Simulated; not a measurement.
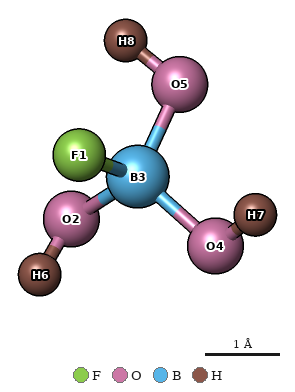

BH$_{3}$O$_{3}$F (charge −1), before the relaxation. The picture is a ball-and-stick view, seen at a tilt.

Method: RKS PBE0-D4/def2-TZVPD.

Input file:
```yaml
crystal:
  periodic: [false, false, false]
  atoms:
    - {symbol: F, position_ang: [0.508729, -0.406480, -1.366000]}
    - {symbol: O, position_ang: [-0.338917, -1.225278, 0.727046]}
    - {symbol: B, position_ang: [-0.001662, -0.001398, -0.014127]}
    - {symbol: O, position_ang: [-1.190064, 0.841242, -0.205416]}
    - {symbol: O, position_ang: [1.058908, 0.748617, 0.673437]}
    - {symbol: H, position_ang: [-0.954555, -1.732799, 0.175569]}
    - {symbol: H, position_ang: [-0.912133, 1.613516, -0.722554]}
    - {symbol: H, position_ang: [1.829793, 0.162681, 0.732245]}
basis:
  gaussian: {orbitals: def2-TZVPD}
total_charge: -1
hamiltonian: {xc: pbe0, dispersion: d4}
relax: {f_tol: 0.005, max_steps: 200}
```

Command:
```bash
dft run in.yaml --threads 4 --pin off --events-out ev --progress --plain --max-ram 9574MiB
```

Question: Where does the relaxation end?

Answer: After 6 accepted moves (7 points after the start) the energy has fallen by 0.64 kcal/mol. Largest force component: 0.6 eV/Å at the start, 0.0019 eV/Å at the end. The line search rejected the trial step at point 5 of the run, counted from 0. The largest move after the best rigid fit is that of H6, 0.036 Å. By element the largest moves are H 0.036 Å, F 0.033 Å, O 0.019 Å, B 0.010 Å. Some distances before and after: F1–B3 1.501 → 1.467 Å, O2–H6 0.970 → 0.958 Å, B3–O4 1.469 → 1.461 Å. The run took 10 s on 4 threads of AMD EPYC 9R45 96-Core (shared host).

The structure at the end:

```xyz
8

F     0.5122   -0.3835   -1.3426
O    -0.3310   -1.2252    0.7102
B     0.0067   -0.0052   -0.0183
O    -1.1782    0.8292   -0.1996
O     1.0544    0.7359    0.6792
H    -0.9733   -1.7023    0.1827
H    -0.9160    1.5832   -0.7299
H     1.8254    0.1681    0.7186
```
